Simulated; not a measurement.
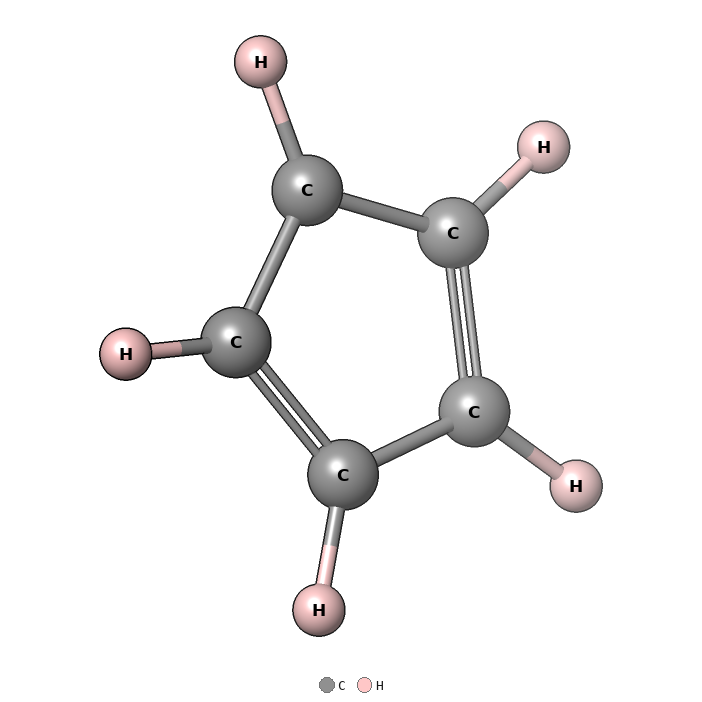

Simulated data, not a measurement (program: the program).

Orthographic view. Depth is shown by fading: the farther an atom, the more it takes the colour of the background. State: charge −1, singlet. Geometry: atoms displaced at random (about 0.02 Å) from a stationary point of PBE0-D4.

**Give the standard InChI.**

InChI=1S/C5H5/c1-2-4-5-3-1/h1-5H/q-1

Timing: the PBE-D4/def2-TZVPPD run behind this (10 atoms in its input) needed 4.7 s (wall time) on 4 threads (processor not recorded). The program was a development build.
